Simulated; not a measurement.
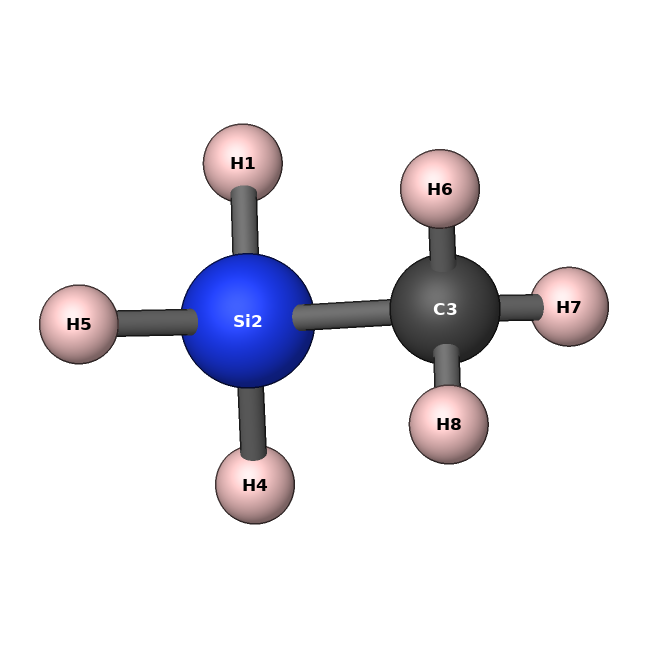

The questions are on Mulliken charges. Computed geometry: PBE0-D4/def2-TZVP optimisation. Level of theory: RKS PBE0-D4/def2-TZVP.

Give the Mulliken charges atom by atom.

```json
{"atom": "H1", "value (e)": "−0.03"}
{"atom": "Si2", "value (e)": "0.16"}
{"atom": "C3", "value (e)": "−0.50"}
{"atom": "H4", "value (e)": "−0.03"}
{"atom": "H5", "value (e)": "−0.03"}
{"atom": "H6", "value (e)": "0.14"}
{"atom": "H7", "value (e)": "0.14"}
{"atom": "H8", "value (e)": "0.14"}
```

Mulliken values depend strongly on the basis set and can even reverse the polarity of a bond.

Run time: the PBE0-D4/def2-TZVP vibrational analysis behind this (8 atoms in its input) took 14 s on 8 threads of Arm Neoverse V1. The host was shared with other jobs. The program was a development build.
